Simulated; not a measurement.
Run report: Re3Sb2, single-point calculation

Re3Sb2 (Pn-3m, 10 atoms in the cell), computed with DFT PBE, scalar-relativistic, plane waves, PAW, no spin polarisation.

The structure was made by swapping elements on the sites of another compound; it need not be a known phase. It belongs to a series of runs on one base structure; here: Mg3P2 type (Pn-3m, No. 224).

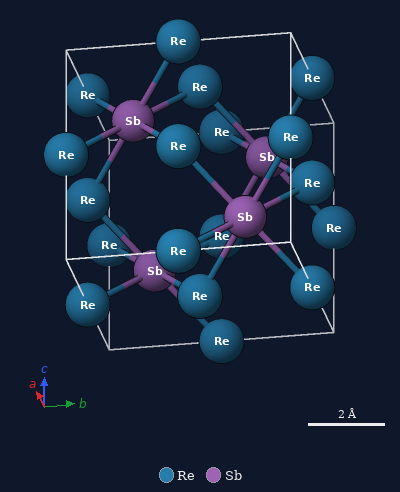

Figure 1. The input geometry (ball-and-stick view of the cell of the calculation, seen at an oblique angle).

The input
```yaml
crystal:
  lattice:
    - [6.0975976579, 0.0, 0.0]
    - [0.0, 6.0975976579, 0.0]
    - [0.0, 0.0, 6.0975976579]
  atoms:
    - { symbol: Re, position: [0.0, 0.5, 0.5] }
    - { symbol: Re, position: [0.0, 0.5, 0.0] }
    - { symbol: Re, position: [0.5, 0.0, 0.5] }
    - { symbol: Re, position: [0.0, 0.0, 0.5] }
    - { symbol: Re, position: [0.5, 0.0, 0.0] }
    - { symbol: Re, position: [0.5, 0.5, 0.0] }
    - { symbol: Sb, position: [0.25, 0.25, 0.25] }
    - { symbol: Sb, position: [0.25, 0.75, 0.75] }
    - { symbol: Sb, position: [0.75, 0.75, 0.25] }
    - { symbol: Sb, position: [0.75, 0.25, 0.75] }
basis:
  ecutwfc: 420
kpoints:
  mp_grid: { grid: [4, 4, 4] }
hamiltonian:
  xc: pbe
scf:
  occupations: { method: gaussian, width: 0.1 }
  lower_state_search: "off"
output:
  forces: true
  stress: true
  eigenvalues: true
```

Machine: 1 thread of Arm Neoverse V2, 24 GiB of memory available, shared host.

Launch command:
```bash
dft run input.yaml --threads 1 --pin off --max-ram 2560MiB --backend cpu --events-out ev --progress --plain --runs-dir out
```

Log
```
Engine: dft, aarch64-unknown-linux-gnu
Pseudopotentials: kind: paw
Pseudopotential: Re, paw, valence charge 15, recommended cutoff 420 eV (normal), Re.paw
Pseudopotential: Sb, paw, valence charge 15, recommended cutoff 420 eV (normal), Sb.paw
Functional definition: PBE
  parameter kappa = 0.804
  parameter beta = 0.06672455060314922
  exchange = pbe_x(kappa = kappa, mu = beta*pi^2/3)
  correlation = pbe_c(beta = beta)
Crystal: 10 atoms, lattice volume = 226.713 Å³
Basis set: ecut = 420 eV, 4385 PW (Γ), exchange–correlation on 90×90×90 points (8 copies of the dense FFT grid, shifted against one another)
Bands: 90, of which v1, the nominal top of the filled ones, is band 75 counted from 1 (74 counted from 0)
Symmetry: 48 space group operations
Space group: Pn-3m (ITA 224), of the structure as read, at distance tolerance 6.1e-5 Å
k-points: 10 of 64
Non-local potential: Re, projectors of the file, l = 0: 3, l = 1: 2, l = 2: 2, l = 3: 1
Non-local potential: Sb, projectors of the file, l = 0: 2, l = 1: 2, l = 2: 2, l = 3: 2
PAW form: soft (Blöchl's): semilocal exchange-correlation on the pseudo side does not see the compensation charge
PAW one-centre angular grid: Re, 590 points (default); XC on 64 Gauss nodes
PAW one-centre angular grid: Sb, 590 points (default); XC on 64 Gauss nodes
Initial density: superposition of atomic densities (neutral atoms: chi_scale 0, normalization atom), corrected by the library's trained network
Initial wavefunctions: pseudopotential atomic-orbital guess
Functional: x = pbe(κ = 0.804, μ = 0.2195149727645171), c = pbe(β = 0.06672455060314922)
SCF iter   1: F=—  HF=-91132.388151 eV  |F-HF|=—  |Δ(HF+E_count)|=         —  Δρ=6.54e-3  dr2=8.01e-2  ethr=1.77e-3  ⟨swp⟩=5.7  Hψ=3153  notcnv=0  defer=4
preconditioner: auto → LDOS  [metal: Δε(μ)=0.012 eV  Ē_g=5.420 eV  σ=0.100 eV  W_gap=0.07  n_scr=80 (ndim 8)  ℏωp=19.4 eV  f_vac=0.034  D(μ)=14.65/eV (n_scr^D=170)  β→1.0]
SCF iter   2: F=—  HF=-91132.379082 eV  |F-HF|=—  |Δ(HF+E_count)|=   9.07e-3  Δρ=1.48e-3  dr2=2.68e-3  ethr=5.34e-5  ⟨swp⟩=2.0  Hψ=1355  notcnv=0  defer=5
SCF iter   3: F=—  HF=-91132.379602 eV  |F-HF|=—  |Δ(HF+E_count)|=   5.20e-4  Δρ=5.79e-4  dr2=5.96e-4  ethr=1.78e-6  ⟨swp⟩=2.0  Hψ=1610  notcnv=0  defer=5
SCF iter   4: F=—  HF=-91132.379461 eV  |F-HF|=—  |Δ(HF+E_count)|=   1.42e-4  Δρ=1.65e-4  dr2=7.23e-5  ethr=3.97e-7  ⟨swp⟩=3.0  Hψ=1738  notcnv=0  defer=5
SCF iter   5: F=—  HF=-91132.379268 eV  |F-HF|=—  |Δ(HF+E_count)|=   1.93e-4  Δρ=4.05e-5  dr2=3.05e-6  ethr=4.82e-8  ⟨swp⟩=2.0  Hψ=1160  notcnv=0  defer=5
SCF iter   6: F=-91132.379267 eV  HF=-91132.379267 eV  |F-HF|=1.28e-8  |Δ(HF+E_count)|=   8.29e-7  Δρ=4.93e-6  dr2=4.36e-8  ethr=6.67e-11  ⟨swp⟩=8.8  Hψ=4084  notcnv=0
SCF 1 converged in 6 iterations: F = -91132.379267 eV  dr2 = 4.36e-8
  greatest PAW one-centre occupation: 0.999 electrons in one spin orbital (limit 2), on the Re atom at site 5 (counted from 0), in its partial waves of l = 0
```

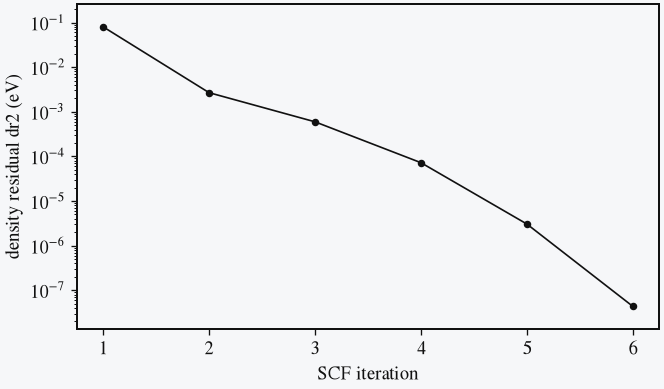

Figure 2. Convergence of the self-consistent field: density residual dr2 against the SCF iteration. The residual falls at every step.

```
SCF converged after 6 iterations
Free energy (F): -91132.379267 eV
Harris-Foulkes:  -91132.379267 eV  (|F-HF|=1.28e-8)
Internal energy: -91132.306902 eV  (E = F + TS)
E sigma→0 (E₀):  -91132.343085 eV
Entropy (-TS):   -0.072365 eV (-7.236 meV/atom)
Fermi energy:    13.949336 eV
--- Per-component energies (eV) ---
  E_band       = -1726.422993
  E_kinetic    = 4066.164592
  E_local      = -14180.337103  (includes V_loc(G=0)·N_el)
  E_nonlocal   = 1779.759450
  E_hartree    = 5834.264825
  E_xc         = -2961.706294
  E_vxc        = -2190.518271  (∫ρ·V_xc dr)
  E_paw        = -70277.550025  (= ΣΔE_a)
  E_vpaw       = -2870.016055  (= ΣTr[D̂ρ^β])
  E_aug_tail   = -0.000481  (compensation charges beyond the density's cutoff)
  E_ewald      = -15392.901866
  E_smearing   = -0.072365  (= −TS)
  E_closure    = 0.000000  (closes the sum)
  Σ components = -91132.379267   (vs F -91132.379267, Δ=0.00e0)
--- Forces (eV/Å), atoms counted from 1 ---
  atom   1  Re    -0.00000000     0.00000000     0.00000000
  atom   2  Re     0.00000000    -0.00000000     0.00000000
  atom   3  Re    -0.00000000    -0.00000000    -0.00000000
  atom   4  Re     0.00000000     0.00000000     0.00000000
  atom   5  Re     0.00000000     0.00000000    -0.00000000
  atom   6  Re    -0.00000000     0.00000000     0.00000000
  atom   7  Sb     0.00000000    -0.00000000    -0.00000000
  atom   8  Sb     0.00000000     0.00000000     0.00000000
  atom   9  Sb     0.00000000     0.00000000    -0.00000000
  atom  10  Sb     0.00000000    -0.00000000    -0.00000000
  max |Σ_I F_I| component: 2.02e-18 eV/Å
--- Stress (GPa, compression-positive) ---
       -0.785717       0.000000       0.000000
        0.000000      -0.785717       0.000000
        0.000000      -0.000000      -0.785717
  P = ⅓ Tr σ = -0.7857 GPa (-7.857 kbar)
--- Band table (eV; the first three rows and the last of 10) ---
  k-point 0: bands = ["-65.5716", "-65.5664", "-65.5664", "-65.5567", "-65.5567", "-65.5518", "-27.7168", "-27.7168", "-27.7168", "-27.7083", "-27.7083", "-27.7083", "-27.4748", "-27.4748", "-27.4748", "-27.4724", "-27.4724", "-27.4724", "-27.3525", "-27.3525", "-27.3525", "-27.3457", "-27.3457", "-27.3457", "-14.9203", "-14.9203", "-14.9031", "-14.9031", "-14.9031", "-14.8980", "-14.8960", "-14.8960", "-14.8960", "-14.8866", "-14.8866", "-14.8866", "-14.8521", "-14.8521", "-14.8482", "-14.8482", "-14.8482", "-14.8460", "-14.8460", "-14.8460", "2.3354", "4.1533", "4.1533", "4.1533", "7.2271", "7.2271", "9.1110", "9.3680", "9.3680", "9.3680", "10.5553", "10.5553", "10.8380", "10.8380", "10.8380", "10.9360", "11.7376", "11.7477", "11.7477", "11.7477", "12.3281", "12.3281", "12.3281", "13.3008", "13.3008", "13.6425", "13.6425", "13.7227", "13.7227", "13.7227", "14.2874", "14.2874", "14.2874", "14.5964", "14.5964", "14.5964", "14.9456", "14.9456", "14.9456", "16.3414", "16.6887", "16.8548", "16.8548", "17.3988", "18.7261", "18.7261"]
  k-point 1: bands = ["-65.5706", "-65.5670", "-65.5650", "-65.5581", "-65.5562", "-65.5527", "-27.7158", "-27.7158", "-27.7091", "-27.7091", "-27.6815", "-27.6746", "-27.5095", "-27.5087", "-27.4748", "-27.4748", "-27.4721", "-27.4721", "-27.3520", "-27.3520", "-27.3516", "-27.3469", "-27.3469", "-27.3469", "-14.9179", "-14.9166", "-14.9057", "-14.9024", "-14.9024", "-14.8995", "-14.8967", "-14.8967", "-14.8962", "-14.8882", "-14.8865", "-14.8865", "-14.8516", "-14.8512", "-14.8488", "-14.8482", "-14.8482", "-14.8469", "-14.8463", "-14.8463", "2.5482", "3.8032", "4.1562", "4.1562", "7.5380", "7.5982", "8.9892", "9.3296", "9.5487", "9.5487", "9.7652", "10.5976", "10.5976", "10.7049", "11.0516", "11.1943", "11.3233", "11.7590", "11.7768", "11.7768", "12.2072", "12.2072", "12.3106", "13.2695", "13.4608", "13.5412", "13.6616", "13.7521", "13.7521", "13.8724", "14.0836", "14.2118", "14.2118", "14.5097", "14.5097", "14.5320", "15.2985", "15.3922", "15.3922", "15.8851", "16.7695", "16.8129", "16.8654", "17.3082", "18.1329", "18.1329"]
  k-point 2: bands = ["-65.5686", "-65.5686", "-65.5616", "-65.5616", "-65.5547", "-65.5547", "-27.7144", "-27.7144", "-27.7102", "-27.7102", "-27.5955", "-27.5955", "-27.5926", "-27.5926", "-27.4747", "-27.4747", "-27.4718", "-27.4718", "-27.3510", "-27.3510", "-27.3494", "-27.3494", "-27.3486", "-27.3486", "-14.9119", "-14.9119", "-14.9079", "-14.9079", "-14.9013", "-14.9013", "-14.8977", "-14.8977", "-14.8921", "-14.8921", "-14.8862", "-14.8862", "-14.8504", "-14.8504", "-14.8491", "-14.8491", "-14.8482", "-14.8482", "-14.8466", "-14.8466", "3.1151", "3.1151", "4.1590", "4.1590", "8.2345", "8.2345", "8.5785", "8.5785", "9.9192", "9.9192", "9.9769", "9.9769", "10.1713", "10.1713", "11.2553", "11.2553", "11.6003", "11.6003", "11.7542", "11.7542", "12.1602", "12.1602", "12.9353", "12.9353", "13.3120", "13.3120", "13.5989", "13.5989", "13.9160", "13.9160", "14.0982", "14.0982", "14.2592", "14.2592", "14.3666", "14.3666", "15.5697", "15.5697", "16.2277", "16.2277", "16.8732", "16.8732", "17.1328", "17.1328", "17.1726", "17.1726"]
  k-point 9: bands = ["-65.5617", "-65.5617", "-65.5617", "-65.5615", "-65.5615", "-65.5615", "-27.5990", "-27.5990", "-27.5990", "-27.5938", "-27.5938", "-27.5938", "-27.5912", "-27.5912", "-27.5912", "-27.5901", "-27.5901", "-27.5901", "-27.3587", "-27.3509", "-27.3509", "-27.3486", "-27.3471", "-27.3471", "-14.9160", "-14.9160", "-14.9160", "-14.9003", "-14.9003", "-14.9003", "-14.8960", "-14.8960", "-14.8936", "-14.8871", "-14.8871", "-14.8871", "-14.8495", "-14.8495", "-14.8495", "-14.8490", "-14.8490", "-14.8467", "-14.8467", "-14.8467", "3.6333", "3.6333", "3.6333", "3.9244", "8.0981", "8.0981", "8.0981", "9.7921", "9.7921", "9.7921", "10.0445", "10.1469", "10.1469", "11.0264", "11.0264", "11.0264", "12.2090", "12.2090", "12.2090", "12.6485", "12.6485", "12.6485", "12.8755", "12.8755", "12.9997", "13.0409", "13.0409", "13.0409", "13.2957", "13.2957", "13.2957", "13.3449", "13.3449", "13.3449", "13.5361", "13.5361", "13.5361", "14.4853", "17.2998", "17.2998", "17.2998", "17.6767", "17.6767", "17.6767", "18.0446", "18.0446"]
```

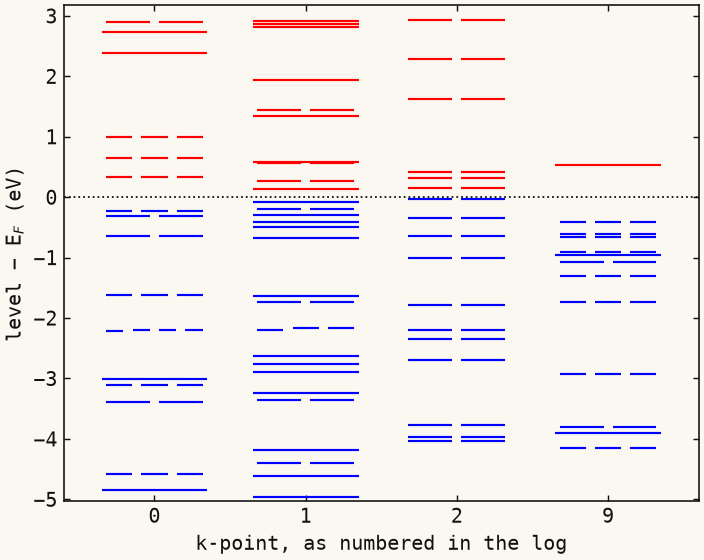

Figure 3. Kohn–Sham levels near the Fermi level (dotted) at the few k-points that the log prints; levels within 0.02 eV of each other stand side by side. The system is metallic on the full mesh.

Summary

```csv
quantity,value
outcome,converged
space group (tolerance 0.01 Å),Pn-3m (224)
electrons treated,150
free energy,−91132.3793 eV
Fermi energy,13.949 eV
gap on the k-point mesh,none (metallic)
pressure,−0.79 GPa
largest force (length of the vector),under 0.001 eV/Å
wall time,14 s
peak memory,0.55 GiB
```

Spin–orbit coupling is left out, which matters for Re.
